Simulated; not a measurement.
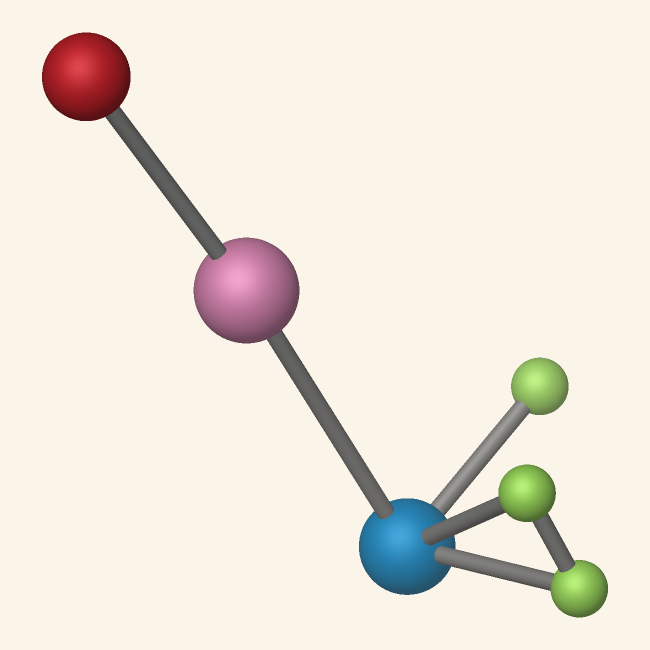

A ball-and-stick model of a molecule. Colours: chlorine red, magnesium pink, germanium blue, hydrogen green.

The geometry was computed by an optimisation with PBE0-D4/def2-TZVP. No frequency run is at hand to confirm it as a minimum.

Describe the molecule.

It has 6 atoms: 1 chlorine, 1 germanium, 3 hydrogen and 1 magnesium (ClGeH3Mg). Coordination, clear cases only: 1 Mg linear.

The parts below concern this one geometry. Atoms keep their numbers from picture to picture.

**Shape**

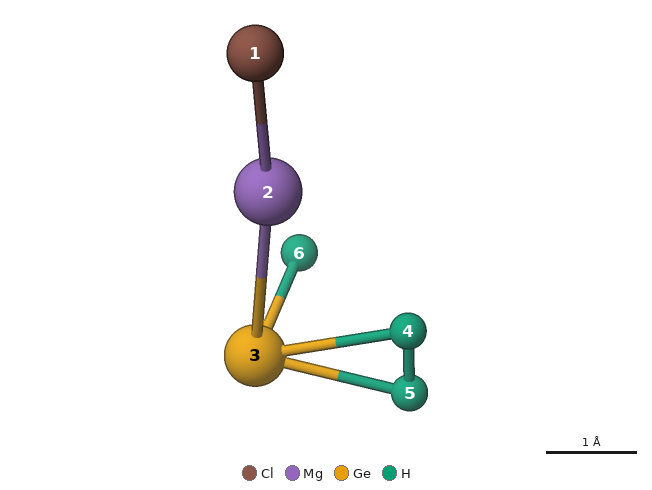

No frequency run is at hand to confirm it as a minimum.

List the bonds and their lengths.

```tsv
bond	length (Å)
Cl1–Mg2	2.196
Mg2–Ge3	2.632
Ge3–H4	1.858
Ge3–H5	1.785
Ge3–H6	1.594
H4–H5	0.872
```

**Electronic properties**

No frequency run is at hand to confirm it as a minimum. Properties computed with RKS PBE0-D4/def2-TZVPP.

Computed properties:

- HOMO energy (Kohn–Sham orbital): −6.68 eV
- LUMO energy (Kohn–Sham orbital): −1.33 eV
- HOMO–LUMO gap: 5.36 eV

**Dipole moment**

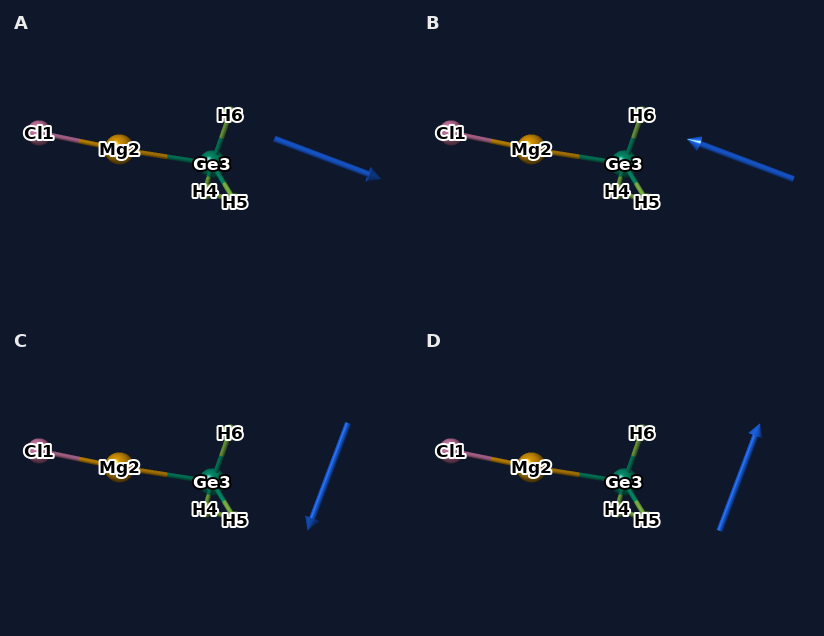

The same molecule four times, each with an arrow. No frequency run is at hand to confirm it as a minimum. Method: RKS PBE0-D4/def2-TZVP.

Which arrow points along the dipole moment, from the negative to the positive end?

A. The dipole moment is 2.51 D; it points from the side of Cl1 to the side of H5 (the outermost atoms at the two ends).

**Charges**

The questions are on Mulliken charges. No frequency run is at hand to confirm it as a minimum. Level of theory: RKS PBE0-D4/def2-TZVP.

Give the Mulliken charges atom by atom.

```
atom  value (e)
 Cl1      −0.46
 Mg2       0.66
 Ge3      −0.42
  H4       0.04
  H5       0.12
  H6       0.06
```

Mulliken values depend strongly on the basis set and can even reverse the polarity of a bond.

Wall time of the runs with 6 atoms in the input: PBE0-D4/def2-TZVPP, 2.8 s; PBE0-D4/def2-TZVP, 28 s. They ran on 2 threads of Intel Xeon Platinum 8259CL. Launch command: `dft run in.yaml --threads 2 --pin off --events-out ev --progress --plain --max-ram 4352MiB`. Each time covers all that its run computed. The hosts were shared with other jobs. The program was a development build.
